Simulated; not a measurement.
# CH$_{8}$AlBSi: what the fields show

```xyz
12

C    -1.3328    1.1408    0.8994
Al   -0.9682    2.3494    2.4813
B    -1.3396    2.0542   -0.3121
Si    0.2417    0.2549    1.3727
H    -2.3684    2.3201   -0.8904
H    -0.3168    2.5800   -0.6930
H    -2.2504    0.5715    1.1100
H    -0.1523    3.6854    2.2875
H    -1.6808    1.9240    3.8256
H     0.7167    1.0591    2.6085
H     0.0492   -1.1263    1.8848
H     1.3681    0.3554    0.4124
```

Geometry: B3LYP-D3(BJ)/def2-SVP.

The calculation used an electronic-structure code, isolated molecule in a Gaussian basis; Kohn-Sham density functional theory, functional PBE0.

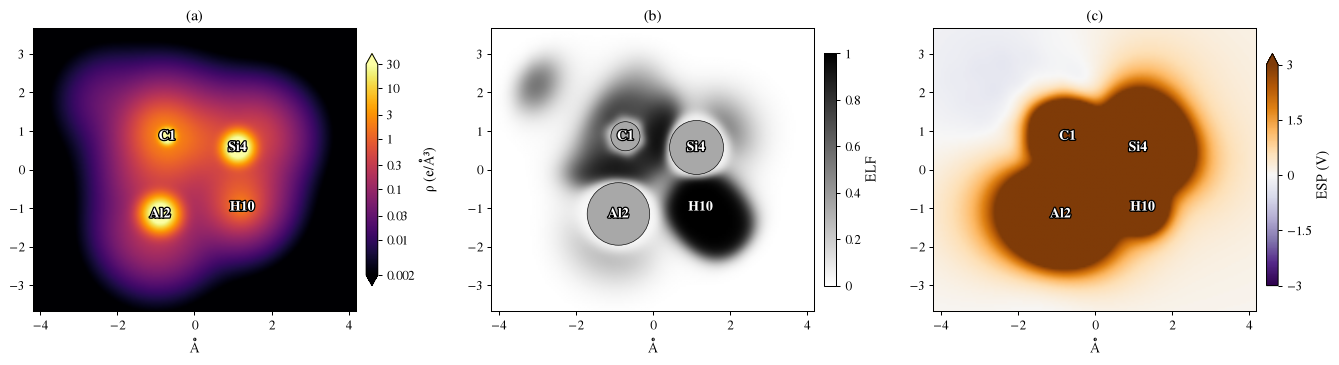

Figure 1. (a) electron density; (b) electron localisation function; (c) electrostatic potential on the plane of atoms Al2, C1 and Si4. Grey discs cover the atomic cores in the ELF map.

Question: What do the fields say about this system?

Answer:
- The plane passes through C, Al, Si and H nuclei.
- C–Si (1.87 Å): ρ at the midpoint is about 0.93 e/Å³; the ELF peaks at about 0.90 between the atoms, as expected for a shared electron pair.
- C–Al (2.02 Å): the density is about 0.58 e/Å³ at the midpoint; the ELF peaks at about 0.90 between the atoms, as expected for a polar covalent bond.
- Al–Si (2.66 Å): ρ is about 0.3 e/Å³ halfway, with its minimum of 0.25 e/Å³ about 1.0 Å from Al; the ELF peaks at about 0.50 in the valence shell of Si, 1.1 Å from its nucleus, and is about 0.50 at the midpoint.
- In this plane, outside the dense part of the molecule, the potential is most negative (−0.3 V) near H5, which lies off the plane.

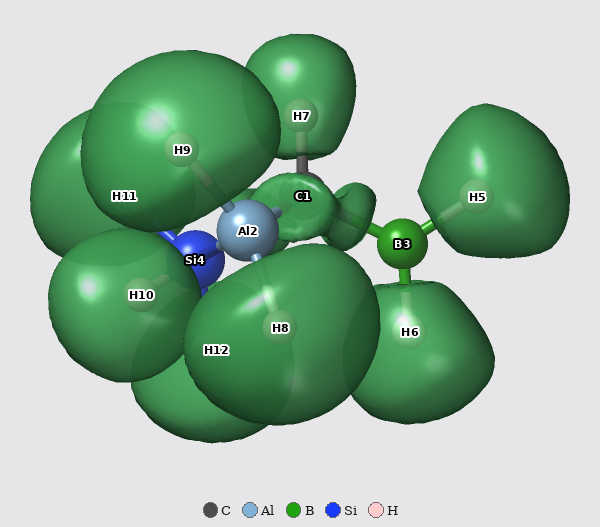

Figure 2. Isosurface of the electron localisation function at 0.8 (green), seen from one side. Only the valence region is drawn (cores and ρ < 0.01 e/Å³ removed).

Question: What do the ELF domains correspond to?

Answer: At this value the surface marks out eight regions around hydrogen nuclei and one region on C in which the atom's valence shell and bonds are merged. Along the contacts the grid gives the following. C–B (1.52 Å): the ELF peaks at about 0.95 between the atoms (localised, covalent bonding).

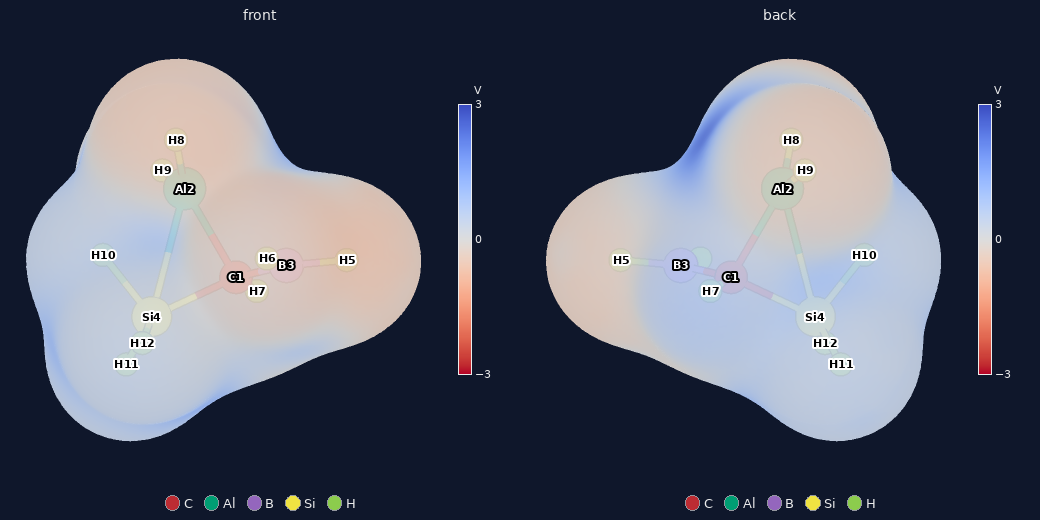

Figure 3. The electrostatic potential painted on the density surface at 0.001 e/bohr³, seen from the front and from behind; the colour scale runs from red (negative) to blue (positive).

Question: Where is the surface potential most negative and most positive?

Answer: The most negative region (about −0.6 V) lies over H6, the most positive (about +2.0 V) over Al2.

Question: What dipole moment does the calculation give?

Answer: Its dipole moment is 1.55 D.

Run time: the run behind this (12 atoms in its input) took 9.9 s (wall time) on 2 threads of Arm Neoverse V1. The command was `dft run input.yaml --threads 2 --pin off --max-ram 4350MiB --events-out events.jsonl --progress --plain --runs-dir runs`. The host was shared, and the program was a development build.
